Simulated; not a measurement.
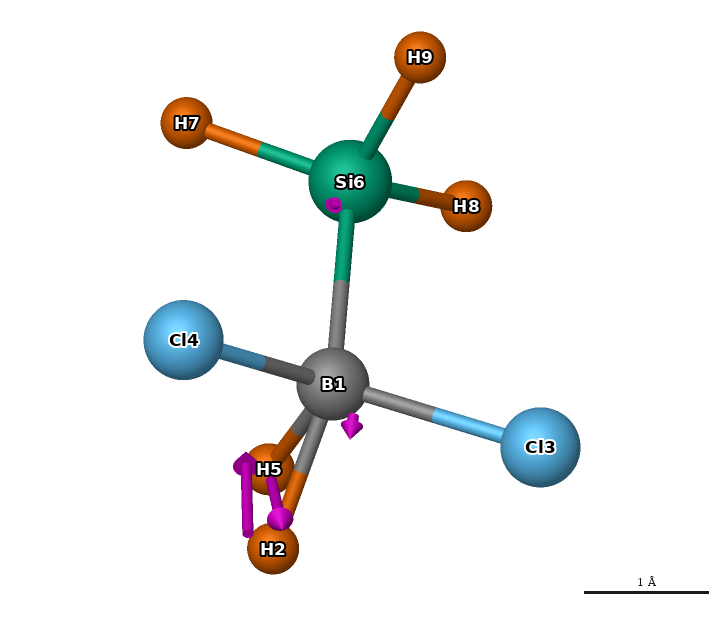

Arrows show the forces on the atoms, 0.5 Å of arrow for 1 eV/Å; forces under a tenth of the largest aren't drawn. Level of theory: PBE0-D4/def2-SVP.

> On which atom is the force largest, and how large is it?

On H2: 2.02 eV/Å.

List the force components in the frame of the picture (x right, y up, z towards the viewer), in eV/Å.

```json
{"atom": "B1", "Fx": "−0.05", "Fy": "−0.39", "Fz": "0.22"}
{"atom": "H2", "Fx": "−0.03", "Fy": "1.33", "Fz": "−1.52"}
{"atom": "Cl3", "Fx": "0.03", "Fy": "−0.01", "Fz": "0.01"}
{"atom": "Cl4", "Fx": "−0.02", "Fy": "0.00", "Fz": "0.02"}
{"atom": "H5", "Fx": "0.18", "Fy": "−0.80", "Fz": "1.47"}
{"atom": "Si6", "Fx": "−0.10", "Fy": "−0.15", "Fz": "−0.20"}
{"atom": "H7", "Fx": "0.00", "Fy": "0.00", "Fz": "0.00"}
{"atom": "H8", "Fx": "0.00", "Fy": "0.00", "Fz": "0.00"}
{"atom": "H9", "Fx": "0.00", "Fy": "0.01", "Fz": "0.00"}
```

The PBE0-D4/def2-SVP run behind this (9 atoms in its input) took 41 s of wall time on 4 threads of Arm Neoverse V1. Launch command: `dft run in.yaml --threads 4 --pin off --events-out ev --progress --plain --max-ram 9574MiB`. The host was shared with other jobs. The program was a development build.
